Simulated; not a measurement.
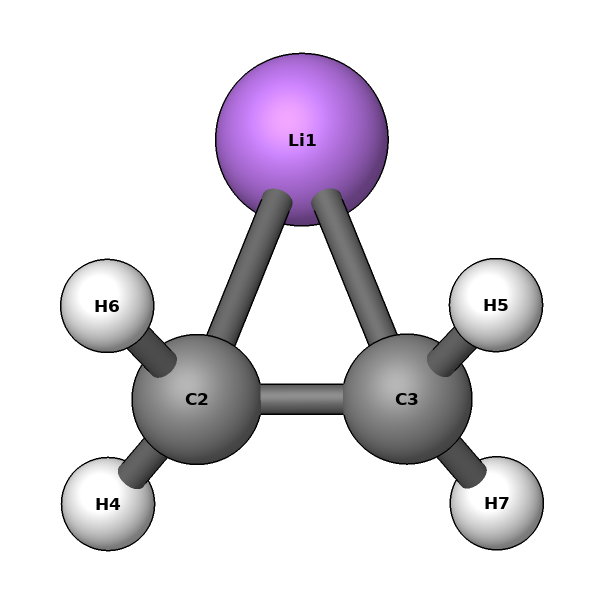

The questions are on Mulliken charges. State: charge +1, singlet. The geometry was computed by an optimisation with PBE0-D4/def2-TZVP. No frequency run is at hand to confirm it as a minimum. Method: RKS PBE0-D4/def2-TZVP.

Give the Mulliken charges atom by atom.

| atom | value (e) |
| --- | --- |
| Li1 | 0.91 |
| C2 | −0.41 |
| C3 | −0.41 |
| H4 | 0.23 |
| H5 | 0.23 |
| H6 | 0.23 |
| H7 | 0.23 |

Mulliken values depend strongly on the basis set and can even reverse the polarity of a bond.

The PBE0-D4/def2-TZVP relaxation behind this (7 atoms in its input) took 30 s of wall time on 2 threads of Arm Neoverse V1. The host was shared with other jobs. The program was a development build.
